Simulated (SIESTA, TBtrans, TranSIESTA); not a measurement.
# Co chain with one bond drawn out by 0.3 Å: electron transport, first of a series, part 4 of 4

How does the conductance change along a series of junctions, the first being Co chain with one bond drawn out by 0.3 Å? The current runs along the third cell vector; the first and last atoms are layers of the leads.

SIESTA 5.4.2, TranSIESTA 5.4.2 and TBtrans 5.4.2; PBEsol, numerical atomic orbitals (DZP), PseudoDojo norm-conserving files converted to PSML; Green functions with half-infinite leads (the session's first sound run).

So far, conductance (G₀): step 4 (T(E) at 0 V, case stretch 0.3 Å) 2.57; step 6 (another cell, case stretch 0.7 Å) 1.29; step 8 (another cell, case stretch 1.2 Å) 0.864; step 10 (another cell, case stretch 1.8 Å) 0.525; step 12 (another cell, case stretch 2.5 Å) 0.176.

## 14. T(E) at 0 V, case stretch 3.2 Å (continued)

Level of this step: PBEsol, numerical atomic orbitals (DZP), PseudoDojo norm-conserving files converted to PSML; open system by non-equilibrium Green functions (TBtrans).

Each spin. Transmission against energy, zero at the Fermi level:

| energy (eV) | up | down |
| --- | --- | --- |
| -2.0000 | 0.0120 | 0.00123 |
| -1.7500 | 0.0161 | 0.00188 |
| -1.5000 | 0.0199 | 0.00329 |
| -1.2500 | 0.0224 | 0.0119 |
| -1.0000 | 0.0242 | 0.0113 |
| -0.7500 | 0.0261 | 0.0119 |
| -0.5000 | 0.0278 | 0.0135 |
| -0.2500 | 0.0299 | 0.0159 |
| 0.0000 | 0.0324 | 0.0192 |
| 0.2500 | 0.0356 | 0.0231 |
| 0.5000 | 0.0397 | 0.0269 |
| 0.7500 | 0.0449 | 0.0298 |
| 1.0000 | 0.0515 | 0.0326 |
| 1.2500 | 0.0599 | 0.0371 |
| 1.5000 | 0.0708 | 0.0479 |
| 1.7500 | 0.0852 | 0.0611 |
| 2.0000 | 0.104 | 0.0779 |

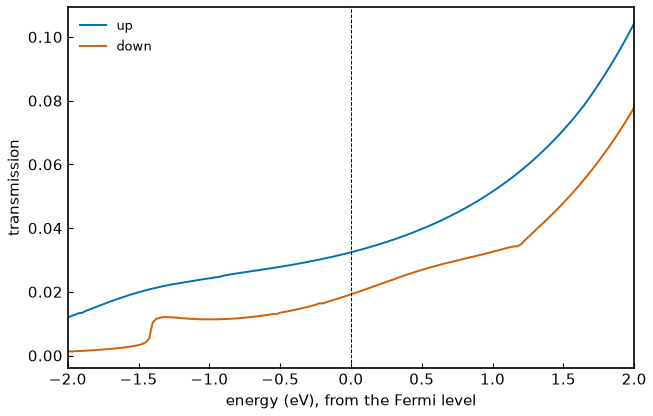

Transmission, plotted against energy.

The conductance is 0.0258 G0, 0.010 times that of the case stretch 0.3 Å. The largest eigenchannels at the Fermi level pass 0.032 and 0.019. The thermopower is negative, since T(E) rises through the Fermi level. By hand: Mott's formula S = −(π²k²T/3e) d ln T/dE has the factor 7.33 µV/K × eV at 300 K; T(−0.05 eV) = 0.05031 and T(+0.05 eV) = 0.05294 give a slope of 0.510 per eV and S ≈ -3.73 µV/K, against -3.73 from the full integral.

## 15. Side by side

The runs compared:

| case | conductance (G₀) | thermopower (μV/K) |
| --- | --- | --- |
| stretch 0.3 Å | 2.571 | -0.1329 |
| stretch 0.7 Å | 1.289 | -1.970 |
| stretch 1.2 Å | 0.8643 | -1.675 |
| stretch 1.8 Å | 0.5252 | -3.044 |
| stretch 2.5 Å | 0.1760 | -3.755 |
| stretch 3.2 Å | 0.02581 | -3.732 |

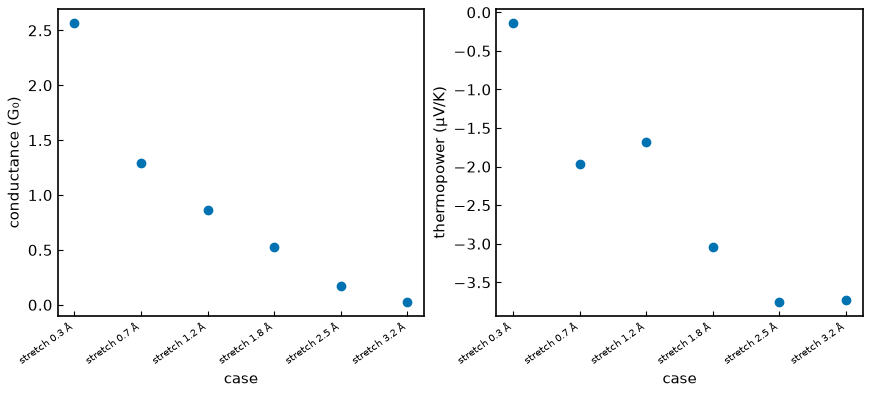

The series as plots.

The runs together, line up. The transmission, up by energy, zero at the Fermi level:

| energy (eV) | stretch 0.3 Å | stretch 0.7 Å | stretch 1.2 Å | stretch 1.8 Å | stretch 2.5 Å | stretch 3.2 Å |
| --- | --- | --- | --- | --- | --- | --- |
| -2.000 | 3.27 | 1.62 | 0.667 | 0.259 | 0.0758 | 0.0120 |
| -1.500 | 3.25 | 1.57 | 0.785 | 0.367 | 0.123 | 0.0199 |
| -1.000 | 2.11 | 1.13 | 0.821 | 0.458 | 0.160 | 0.0242 |
| -0.500 | 0.999 | 0.982 | 0.849 | 0.526 | 0.188 | 0.0278 |
| 0.000 | 1.000 | 0.991 | 0.896 | 0.604 | 0.222 | 0.0324 |
| 0.500 | 1.000 | 0.998 | 0.940 | 0.693 | 0.270 | 0.0397 |
| 1.000 | 0.998 | 1.000 | 0.977 | 0.794 | 0.341 | 0.0515 |
| 1.500 | 0.994 | 0.993 | 0.999 | 0.896 | 0.444 | 0.0708 |
| 2.000 | 2.90 | 2.30 | 1.50 | 1.10 | 0.602 | 0.104 |

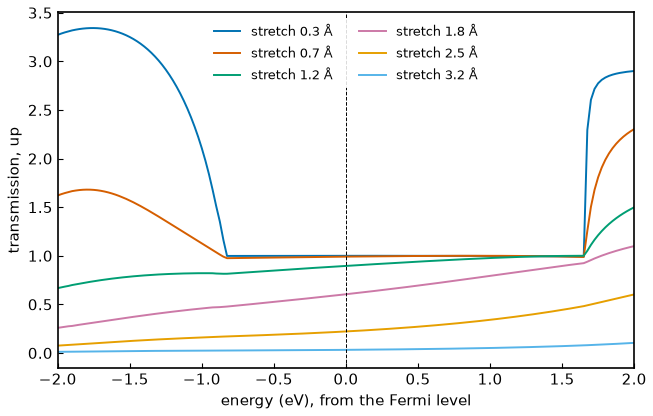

Transmission, up against energy.

## 16. The series

This step: conductance over a series of junctions (SIESTA post-processed).

The members are gathered to read the trend.

Table of conductance by stretch:

| stretch (Å) | conductance (G0 = 2e²/h, a cell) |
| --- | --- |
| 0.30 | 2.57 |
| 0.70 | 1.29 |
| 1.20 | 0.864 |
| 1.80 | 0.525 |
| 2.50 | 0.176 |
| 3.20 | 0.0258 |

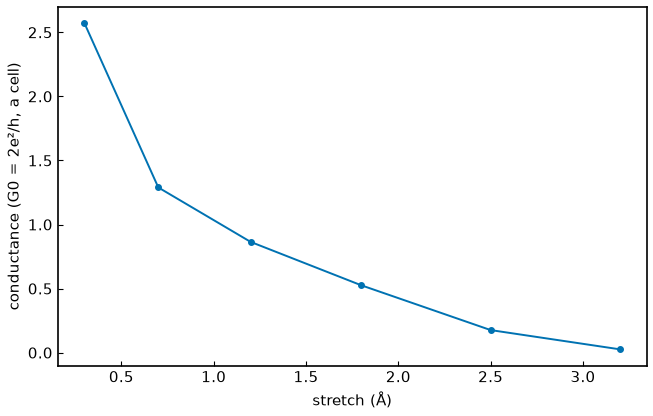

Conductance, plotted against stretch.

The thermopower by stretch:

| stretch (Å) | thermopower (μV/K) |
| --- | --- |
| 0.30 | -0.133 |
| 0.70 | -1.97 |
| 1.20 | -1.67 |
| 1.80 | -3.04 |
| 2.50 | -3.76 |
| 3.20 | -3.73 |

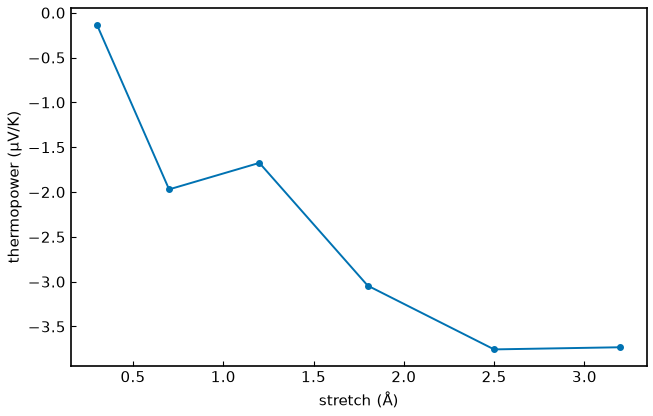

Thermopower against stretch.

## 17. Results

```yaml
conductance_stretch_0p3_a: 2.57 G₀
conductance_stretch_3p2_a: 0.0258 G₀
```

**Reading.** The conductance goes from 2.57 to 0.0258 G0 as the stretch goes from 0.3 to 3.2 Å, falling at every step. In the case stretch 0.3 Å the junction passes 74 % of what the lead's channels allow. Its spin polarisation (up − down)/(up + down) at the Fermi level is -61 %, and it runs from -61 to -61 % within 0.08 eV. The geometry stands as built, unrelaxed. The gap nears the reach of the confined orbitals, which cut the vacuum tails short, so tunnelling comes out too weak there. The leads are evenly spaced chains of single atoms, an idealisation: real ones can dimerise or buckle. Of the session's 21 records, 7 are not shown: repeated electrode runs and relaxations, cycles of the same form as earlier ones, some side tests of settings, or summaries that rest on unsound runs.

Measured cost of this study's runs, whether or not they are used above (TBtrans, transmission, PBEsol, spin-polarised, Co, 12 atoms, k-mesh 1×1×2, basis DZP, transverse mesh 1×1): 5 runs, 4.3 to 4.4 s each, on 4 MPI ranks of Arm Neoverse V2, shared host.

Each time is that of one step. Some steps read the files of earlier runs, which need not all be listed here.

[Logs are printed without paths, hosts, clocks, repeated set-up lines and the standing remarks that a program may print on its own settings, such as how far it seeks lower states.]

[Hosts, paths, dates, database ids (printed as entryN), source tags and the programs' standing remarks are cut or masked in the printed files.]

[The hand estimate by Mott's formula is printed only where it lies within 25 % of the full integral.]
